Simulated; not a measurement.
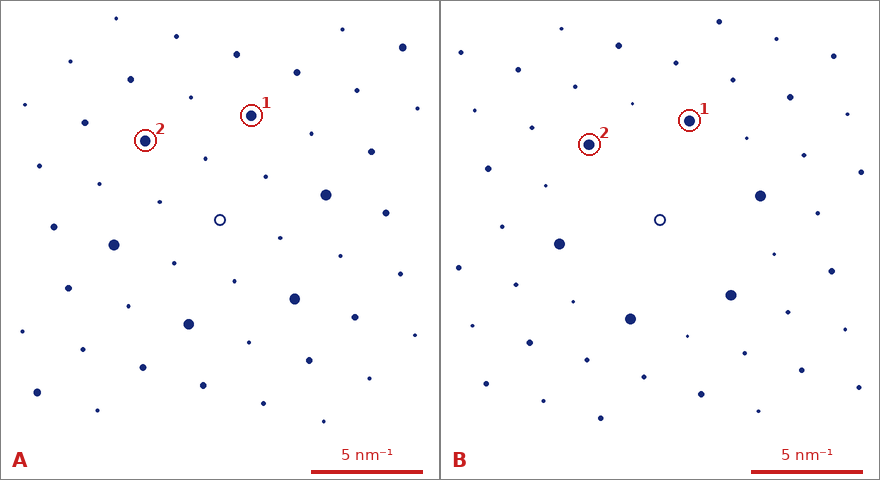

Kinematic electron diffraction patterns (300 kV, B = 0.5 Å², same scale) along [111] of the run's own cell, for the start and the end of one relaxation of Sb3As2 with DFT PBE, scalar-relativistic, plane waves, PAW. k mesh 6×6×6. The start is a generated model structure, and the relaxation ends in the nearest stationary point of its symmetry, not necessarily the ground state. Spot 1 is -1 -1 2 and spot 2 is 1 -2 1 in both.

Start structure:

```
CELL_PARAMETERS angstrom
3.70601 2.13966 6.14755
-3.70601 2.13966 6.14755
0.00000 -4.27933 6.14755
ATOMIC_POSITIONS crystal
Sb 0.53408 0.96592 0.25000
Sb 0.25000 0.53408 0.96592
Sb 0.96592 0.25000 0.53408
Sb 0.46592 0.03408 0.75000
Sb 0.75000 0.46592 0.03408
Sb 0.03408 0.75000 0.46592
As 0.35542 0.35542 0.35542
As 0.14458 0.14458 0.14458
As 0.64458 0.64458 0.64458
As 0.85542 0.85542 0.85542
```

Which pattern belongs to the start structure, and which to the relaxed one?

Answer. B is the start: its cell gives d(1) = 2.140 Å, d(2) = 2.140 Å and an angle of 60.0°. A is the relaxed structure, with d(1) = 2.032 Å (-5.0 %), d(2) = 2.032 Å (-5.0 %) and 60.0°.

Name reflections whose intensity changes strongly on relaxation.

Answer. 3 -2 -1 goes from 2.4 to 15 % of the strongest spot.

What did the relaxation do to the structure and the energy?

Answer. The volume changed by +5.9 % to 30.96 Å³ an atom; with the mean shift removed, the atoms moved by up to 0.14 Å relative to the cell; the space group stayed R-3c (No. 167); the free energy fell by 25 meV an atom. Relaxed cell: a = 8.282 Å, b = 8.282 Å, c = 8.282 Å, α = 50.29°, β = 50.29°, γ = 50.29°.

Timing: the PBE cell relaxation behind this (10 atoms in its input) needed 12 min of wall time on one thread of Arm Neoverse V2, with a peak memory of 0.99 GiB. Launch command: `dft run input.yaml --threads 1 --pin off --max-ram 2560MiB --backend cpu --events-out ev --progress --plain --runs-dir out`. The host was shared, so the time is rough. The program was a development build.
